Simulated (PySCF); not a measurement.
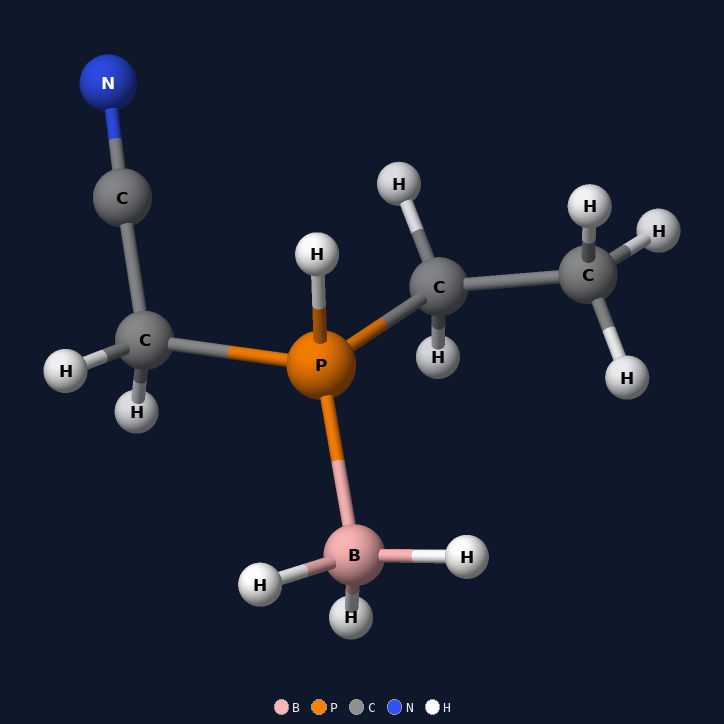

The geometry was computed by an optimisation with GFN2-xTB. No frequency run is at hand to confirm it as a minimum. Properties computed with ωB97X-D/def2-SVPD, gas phase (PySCF 2.14.0). Excitations: vertical, linear response.

Predict the main results.

The species is C₄H₁₁BNP (`[BH3-][P@@H+](CC)CC#N`).
- dipole moment: 1.14 D
- HOMO energy (Kohn–Sham orbital): −10.59 eV
- LUMO energy (Kohn–Sham orbital): 1.54 eV
- HOMO–LUMO gap: 12.13 eV
- mean static polarisability: 94.4 bohr³
- lowest vertical singlet excitation: 7.70 eV
- its oscillator strength: 0.009
- brightest of the 8 lowest singlets: 8.25 eV
- its oscillator strength: 0.05

The geometry is semi-empirical. Around B, P such bond lengths and angles can be off by a tenth of an ångström or more and by several degrees, and values that hang on the shape move with them.

Cost: the TDDFT wB97X-D/def2-SVPD run behind this (18 atoms in its input) took 78 s on one thread (processor not recorded).
